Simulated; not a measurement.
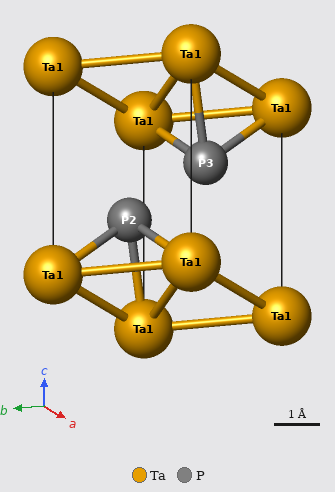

*The structure (ball-and-stick view of the cell of the calculation, seen at an oblique angle; atoms are numbered from 1 in the order of the input).*

Run report: TaP2, single-point calculation

TaP2 (P-3m1, 3 atoms in the cell), computed with DFT, PBEsol, plane waves, PAW, spin-orbit coupling.

The structure was built on a prototype by a generator; it need not be a known phase. Figures and captions count atoms from 1; the log counts them from 0 in places.

**Input file**
```yaml
crystal:
  lattice:
    - [3.12206149503, 0.0, 0.0]
    - [-1.561030747515, 2.703784566874, 0.0]
    - [0.0, 0.0, 5.36986344]
  atoms:
    - { symbol: Ta, position: [0.0, 0.0, 0.0] }
    - { symbol: P, position: [0.3333333333333, 0.6666666666667, 0.3290018266] }
    - { symbol: P, position: [0.6666666666667, 0.3333333333333, 0.6709981734] }
basis:
  ecutwfc: 420
  ecutrho_ratio: 4
kpoints:
  mp_grid: { grid: [15, 15, 9] }
hamiltonian:
  xc: pbesol
scf:
  occupations: { method: cold, width: 0.01 }
  algorithm: density_mixing
output:
  forces: true
  stress: true
magnetization:
  noncollinear: true
  spin_orbit: true
```

Machine: 4 threads of Intel Xeon @ 2.70GHz, 189 GiB of memory available, shared host.

Launched with:
```bash
dft run input.yaml --threads 4 --pin off --max-ram 9216MiB --backend cpu --events-out ev --progress --plain --runs-dir out
```

**What the program printed**
```
Engine: dft, x86_64-unknown-linux-gnu
Pseudopotentials: kind: paw_fr
Pseudopotential: Ta, paw_fr, valence charge 13, recommended cutoff 420 eV (normal), Ta.paw#standard-fr
Pseudopotential: P, paw_fr, valence charge 5, recommended cutoff 420 eV (normal), P.paw#standard-fr
Functional definition: PBEsol
  exchange = pbesol_x
  correlation = pbesol_c
non-collinear run that drives no moment, with spin-orbit: no starting moment large enough to seed its density (crystal.atoms[].spin), no starting occupations that ask for one, no magnetisation constraint and no magnetic field, so the semilocal B_xc is pinned to zero
Crystal: 3 atoms, lattice volume = 45.329 Å³
Basis set: ecut = 420 eV, 893 PW (Γ), exchange–correlation on 48×48×72 points (8 copies of the dense FFT grid, shifted against one another)
Bands: 32, of which v1, the nominal top of the filled ones, is band 23 counted from 1 (22 counted from 0)
Symmetry: 12 space group operations + 12 with time reversal
Magnetic group: BNS 164.86 (UNI 1316), of the structure as read, at distance tolerance 3.6e-5 Å
k-points: 211 of 2025
Projection manifold: j_resolved (fully-relativistic pseudo-atomic orbitals)
Non-local potential: Ta, projectors of the file, l = 0: 3, l = 1: 4, l = 2: 4, l = 3: 2
Non-local potential: P, projectors of the file, l = 0: 2, l = 1: 4, l = 2: 4
PAW form: soft (Blöchl's): semilocal exchange-correlation on the pseudo side does not see the compensation charge
PAW frozen core: Ta, regenerated for the run's functional, and the local potential with it (the file was generated under x = pbe(κ = 0.804, μ = 0.2195149727645171), c = pbe(β = 0.06672455060314922))
PAW frozen core: P, regenerated for the run's functional, and the local potential with it (the file was generated under x = pbe(κ = 0.804, μ = 0.2195149727645171), c = pbe(β = 0.06672455060314922))
PAW one-centre angular grid: Ta, 590 points (default); XC on 64 Gauss nodes
PAW one-centre angular grid: P, 110 points (default); XC on 64 Gauss nodes
Initial density: superposition of atomic densities (chi_scale 0.1, normalization cell, long waves kept (reshape's long-wave potential 0.03 eV rms))
Initial wavefunctions: pseudopotential atomic-orbital guess
Functional: x = pbesol(κ = 0.804, μ = 0.12345679012345678), c = pbesol(β = 0.046)
SCF iter   1: F=—  HF=-11311.630400 eV  |F-HF|=—  |Δ(HF+E_count)|=         —  Δρ=6.91e-2  dr2=1.03e1  dr2_m=0.00e0 (ungated)  ethr=3.10e-3  |M|=0.00e0 ∫|m|=0.00e0 μB  |m|>n=0.0e0 m-floor=0.0e0 τ_xc=0.0e0  β_m=0.30  ⟨swp⟩=6.5  Hψ=17742  notcnv=0  defer=2
preconditioner: auto → Kerker (q_TF=auto, 2.437 Å⁻¹)  [metal: Δε(μ)=0.005 eV  Ē_g=8.150 eV  σ=0.010 eV  W_gap=0.39  n_scr=10 (ndim 8)  ℏωp=21.4 eV  f_vac=0.000  D(μ)=1.98/eV (n_scr^D=22)]
spin=Noncollinear: Kerker preconditioning applied to the charge; magnetization (m_x, m_y, m_z) channels mix plain (no charge-response kernel on spin).
SCF iter   2: F=—  HF=-11310.714467 eV  |F-HF|=—  |Δ(HF+E_count)|=   9.16e-1  S|Δr|=    0.00e0  Δρ=4.53e-2  dr2=4.48e0  dr2_m=0.00e0 (ungated)  ethr=3.10e-3  |M|=0.00e0 ∫|m|=0.00e0 μB  |m|>n=0.0e0 m-floor=0.0e0 τ_xc=0.0e0  β_m=0.57  ⟨swp⟩=2.5  Hψ=5202  notcnv=0  defer=846
SCF iter   3: F=—  HF=-11309.925033 eV  |F-HF|=—  |Δ(HF+E_count)|=   7.89e-1  S|Δr|=    0.00e0  Δρ=1.03e-2  dr2=1.41e-1  dr2_m=0.00e0 (ungated)  ethr=3.10e-3  |M|=0.00e0 ∫|m|=0.00e0 μB  |m|>n=0.0e0 m-floor=0.0e0 τ_xc=0.0e0  β_m=0.70  ⟨swp⟩=3.2  Hψ=5472  notcnv=0  defer=842
SCF iter   4: F=—  HF=-11309.891771 eV  |F-HF|=—  |Δ(HF+E_count)|=   3.33e-2  S|Δr|=    0.00e0  Δρ=3.49e-3  dr2=5.89e-3  dr2_m=0.00e0 (ungated)  ethr=6.11e-4  |M|=0.00e0 ∫|m|=0.00e0 μB  |m|>n=0.0e0 m-floor=0.0e0 τ_xc=0.0e0  β_m=0.85  ⟨swp⟩=2.5  Hψ=5719  notcnv=0  defer=812
SCF iter   5: F=—  HF=-11309.890621 eV  |F-HF|=—  |Δ(HF+E_count)|=   1.15e-3  S|Δr|=    0.00e0  Δρ=6.12e-4  dr2=5.33e-4  dr2_m=0.00e0 (ungated)  ethr=2.56e-5  |M|=0.00e0 ∫|m|=0.00e0 μB  |m|>n=0.0e0 m-floor=0.0e0 τ_xc=0.0e0  β_m=0.93  ⟨swp⟩=2.4  Hψ=4845  notcnv=0  defer=812
SCF iter   6: F=—  HF=-11309.890554 eV  |F-HF|=—  |Δ(HF+E_count)|=   6.71e-5  S|Δr|=    0.00e0  Δρ=1.40e-4  dr2=1.06e-5  dr2_m=0.00e0 (ungated)  ethr=2.32e-6  |M|=0.00e0 ∫|m|=0.00e0 μB  |m|>n=0.0e0 m-floor=0.0e0 τ_xc=0.0e0  β_m=0.96  ⟨swp⟩=2.1  Hψ=3851  notcnv=0  defer=812
SCF iter   7: F=—  HF=-11309.890552 eV  |F-HF|=—  |Δ(HF+E_count)|=   1.86e-6  S|Δr|=    0.00e0  Δρ=1.76e-5  dr2=1.64e-7  dr2_m=0.00e0 (ungated)  ethr=4.62e-8  |M|=0.00e0 ∫|m|=0.00e0 μB  |m|>n=0.0e0 m-floor=0.0e0 τ_xc=0.0e0  β_m=0.98  ⟨swp⟩=2.3  Hψ=4570  notcnv=0  defer=812
SCF iter   8: F=-11309.890552 eV  HF=-11309.890552 eV  |F-HF|=1.44e-9  |Δ(HF+E_count)|=   8.57e-9  S|Δr|=    0.00e0  Δρ=3.63e-6  dr2=6.17e-9  dr2_m=0.00e0 (ungated)  ethr=4.35e-10  |M|=0.00e0 ∫|m|=0.00e0 μB  |m|>n=0.0e0 m-floor=0.0e0 τ_xc=0.0e0  ⟨swp⟩=4.0  Hψ=10439  notcnv=0
SCF 1 converged in 8 iterations: F = -11309.890552 eV  dr2 = 6.17e-9
  greatest PAW one-centre occupation: 1.000 electrons in one spin orbital (limit 2), on the Ta atom at site 0 (counted from 0), in its partial waves of l = 0
SCF converged after 8 iterations
Stability not checked: this state was not tested for a lower state beside it, because cold or Methfessel-Paxton smearing, or corrected tetrahedra, fill the levels in a way that the test cannot read (fill_not_monotonic; see scf.lower_state_search)
Magnetization: |M| = 0.0000 μB,  M = (+0.0000, +0.0000, +0.0000) μB
Absolute magnetization: 0.0000 μB (∫|m|)
  site 0: m = (+0.0000, +0.0000, +0.0000) μB, |m| = 0.0000 μB  (R = 1.04 Å)
  site 1: m = (+0.0000, +0.0000, +0.0000) μB, |m| = 0.0000 μB  (R = 1.04 Å)
  site 2: m = (+0.0000, +0.0000, +0.0000) μB, |m| = 0.0000 μB  (R = 1.04 Å)
Free energy (F): -11309.890552 eV
Harris-Foulkes:  -11309.890552 eV  (|F-HF|=1.44e-9)
Internal energy: -11309.890566 eV  (E = F + TS)
E sigma→0 (E₀):  -11309.890556 eV
Entropy (-TS):   0.000014 eV (0.005 meV/atom)
Fermi energy:    14.106275 eV
--- Per-component energies (eV) ---
  E_band       = -90.091357
  E_kinetic    = 511.717709
  E_local      = -900.652261  (includes V_loc(G=0)·N_el)
  E_nonlocal   = 81.666699
  E_hartree    = 338.407926
  E_xc         = -341.430256
  E_vxc        = -328.661039  (∫ρ·V_xc dr)
  E_paw        = -9400.292088  (= ΣΔE_a)
  E_vpaw       = -130.978699  (= ΣTr[D̂ρ^β])
  E_aug_tail   = 0.000151  (compensation charges beyond the density's cutoff)
  E_ewald      = -1599.619134
  E_core_change = 0.310688  (= ΣΔE_core)
  E_smearing   = 0.000014  (= −TS)
  E_closure    = -0.000000  (closes the sum)
  Σ components = -11309.890552   (vs F -11309.890552, Δ=0.00e0)
--- Forces (eV/Å), atoms counted from 1 ---
  atom   1  Ta     0.00000000    -0.00000000     0.00000000
  atom   2  P      0.00000000    -0.00000000     0.02785849
  atom   3  P      0.00000000     0.00000000    -0.02785849
  max |Σ_I F_I| component: 5.26e-31 eV/Å
--- Stress (GPa, compression-positive) ---
       -0.208448      -0.000000      -0.000000
        0.000000      -0.208448       0.000000
       -0.000000      -0.000000      -0.272687
  P = ⅓ Tr σ = -0.2299 GPa (-2.299 kbar)
```

**Summary**

```csv
quantity,value
outcome,converged
space group (tolerance 0.01 Å),P-3m1 (164)
electrons treated,23
free energy,−11309.8906 eV
Fermi energy,14.106 eV
net moment of the cell,0.00 μB
integrated absolute moment,0.00 μB
pressure,−0.23 GPa
largest force (length of the vector),0.028 eV/Å
wall time,16 s (CPU time 58 s)
peak memory,0.82 GiB
```

**Remarks**

Settings chosen away from the usual ones: scf.algorithm = "density_mixing", scf.occupations.method = "cold", scf.occupations.width = 0.01, kpoints.mp_grid.grid = [15, 15, 9].
